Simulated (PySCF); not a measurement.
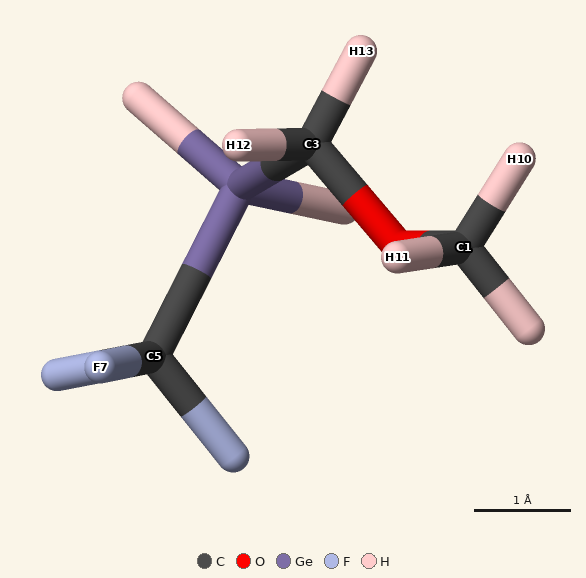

Fig. 1: The structure (stick view, seen at a tilt; atoms are numbered from 1 in the order of the input). Sticks mark near contacts.

# NMR shielding calculation of C3H7F3GeO

The run: NMR shielding calculation of C3H7F3GeO. Method and program: GIAO PBE0/pcSseg-1 NMR shielding, non-relativistic, gas phase (PySCF 2.14.0).

The geometry comes from this level: GFN2-xTB. Figures and captions count atoms from 1; the log counts them from 0 in places.

Input
```
{"job": {"kind": "nmr", "xc": "PBE0", "basis": "pcSseg-1"}, "charge": 0, "multiplicity": 1}
C      2.204015    -0.816678     0.655467
O      1.014093    -0.546890    -0.043493
C      0.698442     0.824271    -0.126206
Ge    -1.026122     0.708411    -1.089925
C     -2.228950    -0.309637     0.153352
F     -2.120916    -1.638783     0.024079
F     -1.977865    -0.023776     1.444965
F     -3.529951    -0.015129    -0.046420
H      2.341181    -1.895542     0.631216
H      3.058822    -0.324556     0.175950
H      2.134803    -0.479011     1.695983
H      0.588731     1.272332     0.870634
H      1.475719     1.382078    -0.662849
H     -1.737342     2.001107    -1.384696
H     -0.899074    -0.130208    -2.319969
```

The first line tells a small driver script what to run in PySCF; the rest is the geometry in Å.

Run on 1 CPU thread, shared host.

Launch command:
```bash
OMP_NUM_THREADS=1 python <driver script> task.json out
```

Log
```
coarse grid: 61344 points
cycle   1  E = -2569.0409912016  dE =  3.348e-01  |g| = 1.258e+00  |ddm| = 3.419e+00
cycle   2  E = -2568.8398761203  dE =  2.011e-01  |g| = 1.669e+00  |ddm| = 1.531e+00
cycle   3  E = -2569.2285491432  dE = -3.887e-01  |g| = 1.629e-01  |ddm| = 1.002e+00
cycle   4  E = -2569.2318986371  dE = -3.349e-03  |g| = 6.484e-02  |ddm| = 1.017e-01
cycle   5  E = -2569.2323106186  dE = -4.120e-04  |g| = 1.070e-02  |ddm| = 3.838e-02
cycle   6  E = -2569.2323271776  dE = -1.656e-05  |g| = 4.423e-03  |ddm| = 9.020e-03
cycle   7  E = -2569.2323300473  dE = -2.870e-06  |g| = 7.219e-04  |ddm| = 2.743e-03
final grid: 130288 points
cycle   8  E = -2569.2323029492  dE =  1.429e-08  |g| = 9.228e-04  |ddm| = 1.448e-03
cycle   9  E = -2569.2323028017  dE =  1.474e-07  |g| = 1.345e-03  |ddm| = 1.390e-03
cycle  10  E = -2569.2323030893  dE = -2.875e-07  |g| = 8.368e-05  |ddm| = 8.070e-04
cycle  11  E = -2569.2323030906  dE = -1.370e-09  |g| = 2.277e-05  |ddm| = 8.151e-05
cycle  12  E = -2569.2323030907  dE = -7.640e-11  |g| = 2.031e-06  |ddm| = 1.054e-05
```

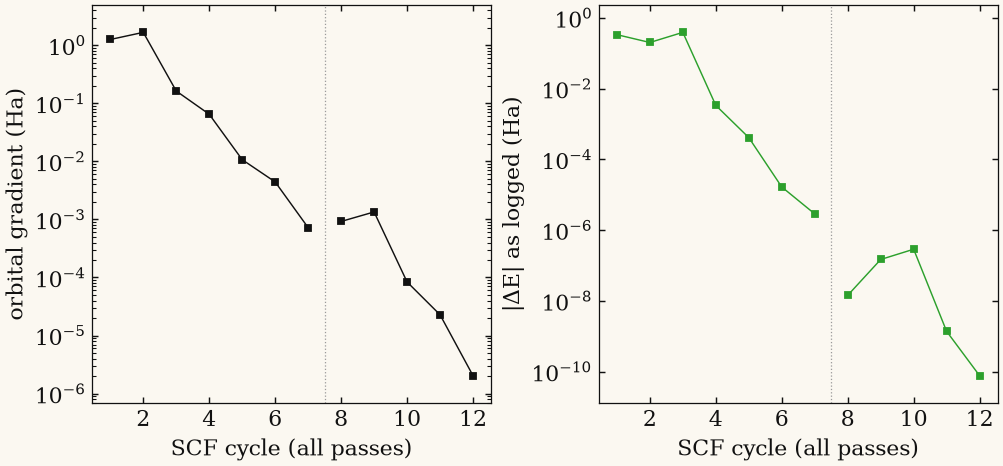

Fig. 2: Convergence of the self-consistent field: orbital gradient and size of the energy change against the SCF cycle. The dotted line marks the change from a coarse to the final integration grid. The first 7 cycles use a coarse grid, the final grid takes over at cycle 8, and the field converges after 12 cycles in all.

```
converged SCF energy = -2569.2323030907

GIAO shielding tensors (ppm)
atom      isotropic    diamagn.    paramagn.     s11        s22        s33       span
  0 C      121.989     243.842    -121.853     90.224     91.213    184.528     94.305
  1 O      329.162     400.513     -71.351    312.253    326.110    349.124     36.871
  2 C      121.639     250.870    -129.231     85.051     98.323    181.544     96.493
  3 Ge    1476.393    2753.617   -1277.224   1405.183   1476.931   1547.065    141.882
  4 C       47.041     247.340    -200.299     41.433     43.443     56.247     14.813
  5 F      232.324     475.775    -243.451    136.263    237.149    323.560    187.298
  6 F      242.399     477.527    -235.128    143.750    251.534    331.913    188.162
  7 F      234.884     471.344    -236.460    137.408    236.487    330.756    193.348
  8 H       27.725      29.069      -1.344     23.578     24.959     34.637     11.060
  9 H       28.467      28.645      -0.178     24.503     26.006     34.893     10.390
 10 H       28.355      29.534      -1.179     24.241     26.328     34.497     10.256
 11 H       27.849      31.656      -3.807     24.369     27.288     31.889      7.521
 12 H       28.105      30.713      -2.608     24.215     27.019     33.081      8.866
 13 H       27.319      27.664      -0.345     20.619     22.355     38.981     18.362
 14 H       27.531      28.403      -0.872     21.679     22.400     38.513     16.834
```

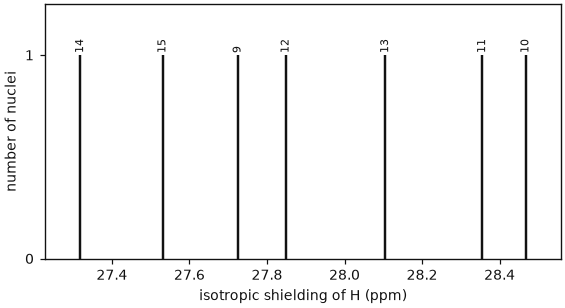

Fig. 3: Isotropic shieldings of the hydrogen nuclei in this fixed geometry, labelled by atom number; shielding grows to the right, so chemical shift grows to the left. The least shielded is H14 (27.3 ppm), the most shielded H10 (28.5 ppm).

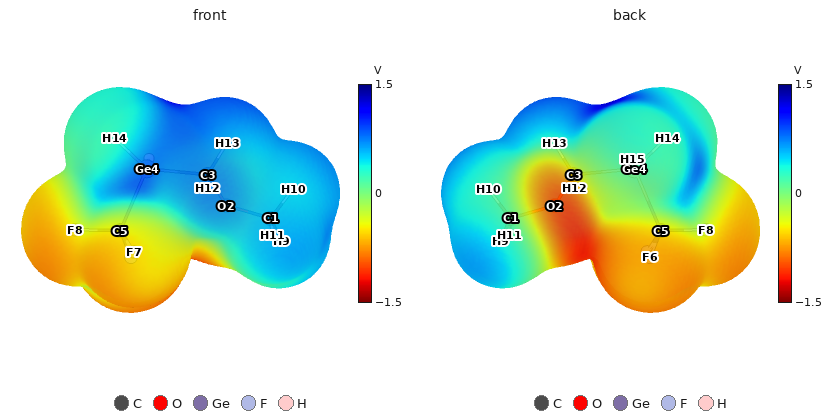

Fig. 4: The electrostatic potential painted on the density surface at 0.001 e/bohr³, seen face on and from behind; the colour scale runs from red (negative) to blue (positive).

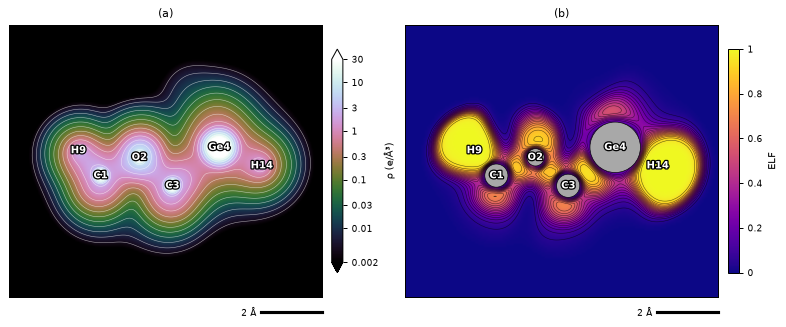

Fig. 5: (a) total electron density; (b) ELF on the plane of atoms C1, O2 and C3. Grey discs, where drawn, cover atomic cores. Atoms in the plane: C, O, Ge and H. Ge–H (1.50 Å): ρ is about 1.2 e/Å³ halfway, with its minimum of 0.95 e/Å³ about 0.9 Å from Ge; the ELF climbs to about 1 towards the hydrogen.

Results in brief

- outcome: converged
- total energy: −2569.232303 hartree
- HOMO: −7.85 eV
- LUMO: 0.67 eV
- dipole moment: 3.53 D
- isotropic shielding, C: 47.0 to 122.0 ppm
- isotropic shielding, O: 329.2 ppm
- isotropic shielding, Ge: 1476.4 ppm
- isotropic shielding, F: 232.3 to 242.4 ppm
- isotropic shielding, H: 27.3 to 28.5 ppm
- wall time: 65 s
- peak memory: 0.93 GiB

Spin–orbit coupling is left out, which matters for the heavy atoms.

Hardware: one thread of Arm Neoverse N1. The machine was shared with other jobs.
